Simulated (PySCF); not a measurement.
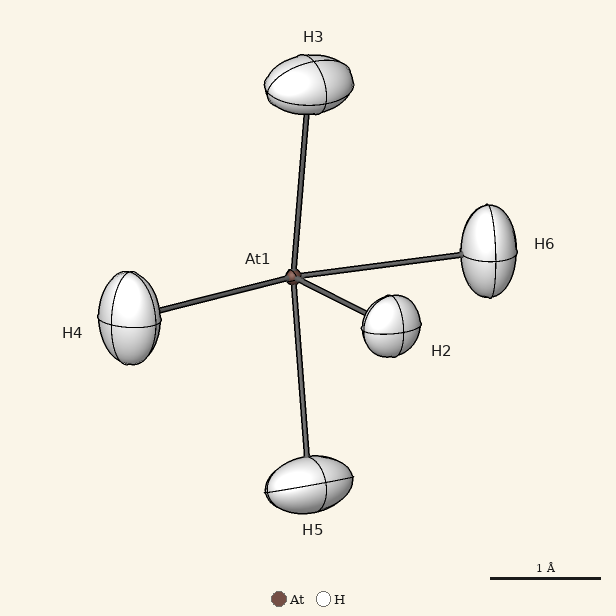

Displacement ellipsoids at the 50 % level, enlarged 1.5 times, from the internal vibrations of the free molecule (harmonic, no overall translation or rotation; no half-axis is drawn under 0.075 Å). Vibrations computed with RKS-based PBE0, At def2-TZVP with ECP60, H def2-TZVP; scalar-relativistic core potentials; density fitting (PySCF 2.14.0). Temperature: 600 K.

> Which atom has the largest mean-square displacement?

H3, H4, H5, H6, with U_eq = 0.0220 Å².

> Does H3 move more along its bond or across it?

Across it: the root-mean-square amplitude is 0.112 Å along the bond and up to 0.189 Å across, since bending and torsion are softer than stretching.

Give the displacement parameters, one line for each set of equivalent atoms.

```tsv
atom	U_eq (Å²)	rms amplitudes (Å)
At1	< 0.00001	0.001, 0.001, 0.002
H2	0.0134	0.093, 0.125, 0.125
H3, H4, H5, H6	0.0220	0.111, 0.134, 0.189
```

Timing: the PySCF run behind this (6 atoms in its input) needed 49 s on 2 threads of Arm Neoverse N1. The host was shared with other jobs.
